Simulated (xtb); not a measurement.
# Ga2H4F2 ((H2Ga-mu-F)2): GFN1-xTB

Aim: the vertical ionisation energy of Ga2H4F2 ((H2Ga-mu-F)2) at GFN1-xTB, from 2 runs. 

The calculation is run with xtb 6.7.1.

14 further runs of the same task are left out: 14 set aside as unsound or not needed.

### Step 1. The molecule

The species is Ga2H4F2 (8 atoms), meant as a singlet with charge 0. Geometry: a GFN2-xTB relaxation, a rough one for these elements and not checked as a minimum.

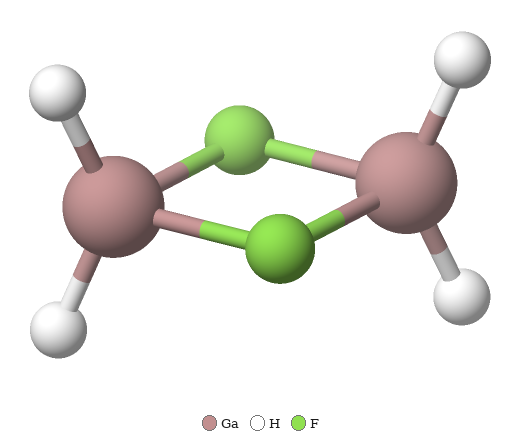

Viewed from a chosen angle; gallium pink, hydrogen white, fluorine green.

### Step 2. Energy and forces at GFN1-xTB

.CHRG

```
0
```

.UHF

```
0
```

in.coord

```
$coord angs
     0.8690100    -1.1321400     0.6439300  Ga
     1.9061300    -1.7002000    -0.3257700  H
     0.4919600    -1.4201300     2.0983300  H
     0.8193300     0.8470700     0.3838000  F
    -0.8671100     1.1312900    -0.6427300  Ga
    -1.9093500     1.7078100     0.3184500  H
    -0.4868800     1.4155200    -2.0983100  H
    -0.8231000    -0.8492100    -0.3777100  F
$end
```

The run is started by

```bash
$ xtb in.coord --gfn 1 --grad --json > out.txt
```

Log:

```text
* xtb version 6.7.1
[...]
          :  # basis functions                  36          :
[...]
          :  # electrons                        24          :
[...]
          :  Hamiltonian                  GFN1-xTB          :
[...]
          :  net charge                          0          :
          :  unpaired electrons                  0          :
[...]
   *** convergence criteria satisfied after 9 iterations ***
[...]
         ::                     SUMMARY                     ::
         :::::::::::::::::::::::::::::::::::::::::::::::::::::
         :: total energy             -15.210299609975 Eh    ::
         :: gradient norm              0.013078459434 Eh/a0 ::
         :: HOMO-LUMO gap              6.830728126973 eV    ::
         ::.................................................::
         :: SCC energy               -15.239043079364 Eh    ::
         :: -> electrostatic           0.056196705661 Eh    ::
         :: repulsion energy           0.030581088315 Eh    ::
         :: dispersion energy         -0.001837618926 Eh    ::
         :: halogen bond corr.         0.000000000000 Eh    ::
         :: add. restraining           0.000000000000 Eh    ::
         :: total charge               0.000000000000 e     ::
         :::::::::::::::::::::::::::::::::::::::::::::::::::::
[...]
        12        2.0000           -0.4403049             -11.9813 (HOMO)
        13                         -0.1892802              -5.1506 (LUMO)
[...]
     #   Z sym  total        # sym  WBO       # sym  WBO       # sym  WBO
 ---------------------------------------------------------------------------
     1  31 Ga   2.941 --     3 H    0.877     2 H    0.877     8 F    0.521
                             4 F    0.520     5 Ga   0.117
     2   1 H    0.998 --     1 Ga   0.877
     3   1 H    0.998 --     1 Ga   0.877
     4   9 F    1.146 --     5 Ga   0.522     1 Ga   0.520
     5  31 Ga   2.941 --     6 H    0.877     7 H    0.877     4 F    0.522
                             8 F    0.520     1 Ga   0.117
     6   1 H    0.998 --     5 Ga   0.877
     7   1 H    0.998 --     5 Ga   0.877
     8   9 F    1.145 --     1 Ga   0.521     5 Ga   0.520
 ---------------------------------------------------------------------------
[...]
          | TOTAL ENERGY              -15.210299609975 Eh   |
          | GRADIENT NORM               0.013078459434 Eh/α |
          | HOMO-LUMO GAP               6.830728126973 eV   |
           -------------------------------------------------
[...]
```

Standard error:

```text
normal termination of xtb
```

Run time: 0.056 s. Hardware: 1 thread of Intel Xeon Platinum 8259CL at 2.50GHz (Skylake/Cascade Lake), shared host.

### Step 3. The doublet cation

in.coord is that of step 2.

The run is started by

```bash
$ xtb in.coord --gfn 1 --grad --chrg 1 -u 1 > xtb.out 2> xtb.err
```

Log:

```text
* xtb version 6.7.1
[...]
          :  # basis functions                  36          :
[...]
          :  # electrons                        23          :
[...]
          :  Hamiltonian                  GFN1-xTB          :
[...]
          :  net charge                          1          :
          :  unpaired electrons                  1          :
[...]
   *** convergence criteria satisfied after 12 iterations ***
[...]
         ::                     SUMMARY                     ::
         :::::::::::::::::::::::::::::::::::::::::::::::::::::
         :: total energy             -14.674964387746 Eh    ::
         :: gradient norm              0.021818044112 Eh/a0 ::
         :: HOMO-LUMO gap              6.722735910489 eV    ::
         ::.................................................::
         :: SCC energy               -14.703707857135 Eh    ::
         :: -> electrostatic           0.127424622799 Eh    ::
         :: repulsion energy           0.030581088315 Eh    ::
         :: dispersion energy         -0.001837618926 Eh    ::
         :: halogen bond corr.         0.000000000000 Eh    ::
         :: add. restraining           0.000000000000 Eh    ::
         :: total charge               1.000000000000 e     ::
         :::::::::::::::::::::::::::::::::::::::::::::::::::::
[...]
        12        1.0030           -0.6304374             -17.1551 (HOMO)
        13                         -0.3833814             -10.4323 (LUMO)
[...]
     #   Z sym  total        # sym  WBO       # sym  WBO       # sym  WBO
 ---------------------------------------------------------------------------
     1  31 Ga   2.771 --     3 H    0.733     2 H    0.733     8 F    0.527
                             4 F    0.526     5 Ga   0.147
     2   1 H    0.973 --     1 Ga   0.733
     3   1 H    0.973 --     1 Ga   0.733
     4   9 F    1.227 --     5 Ga   0.528     1 Ga   0.526
     5  31 Ga   2.771 --     6 H    0.733     7 H    0.733     4 F    0.528
                             8 F    0.526     1 Ga   0.147
     6   1 H    0.973 --     5 Ga   0.733
     7   1 H    0.973 --     5 Ga   0.733
     8   9 F    1.227 --     1 Ga   0.527     5 Ga   0.526
 ---------------------------------------------------------------------------
[...]
          | TOTAL ENERGY              -14.674964387746 Eh   |
          | GRADIENT NORM               0.021818044112 Eh/α |
          | HOMO-LUMO GAP               6.722735910489 eV   |
           -------------------------------------------------
[...]
```

Standard error:

```text
normal termination of xtb
```

Wall time 0.048 s (1 thread of Intel Xeon Platinum 8259CL at 2.50GHz (Skylake/Cascade Lake), shared host).

### Step 4. Summary of results

Level: GFN1-xTB.

| quantity | value |
| --- | --- |
| singlet Ga2H4F2: total energy | -15.21030 Eh |
| singlet Ga2H4F2: dipole moment | 0.03 D |
| singlet Ga2H4F2: HOMO energy | -11.98 eV |
| singlet Ga2H4F2: LUMO energy | -5.15 eV |
| singlet Ga2H4F2: HOMO–LUMO gap | 6.83 eV |
| singlet Ga2H4F2: dispersion energy | -4.82 kJ/mol |
| singlet Ga2H4F2: largest force on an atom | 0.392 eV/Å |
| doublet cation: total energy | -14.67496 Eh |
| doublet cation: HOMO energy (partly filled) | -17.16 eV |
| doublet cation: LUMO energy | -10.43 eV |
| doublet cation: dispersion energy | -4.82 kJ/mol |
| doublet cation: largest force on an atom | 0.584 eV/Å |
| vertical ionisation energy (to the doublet cation) | 14.567 eV |

What this shows: Removing an electron at fixed nuclei costs 14.57 eV (336 kcal/mol). The largest force (singlet Ga2H4F2) is 0.39 eV/Å: the shape isn't a stationary point for this species at this level. No empirical shift is applied, and without it xTB methods put this difference several eV too high. Mulliken charges (doublet cation) run from -0.31 on F8 to +0.68 on Ga5.
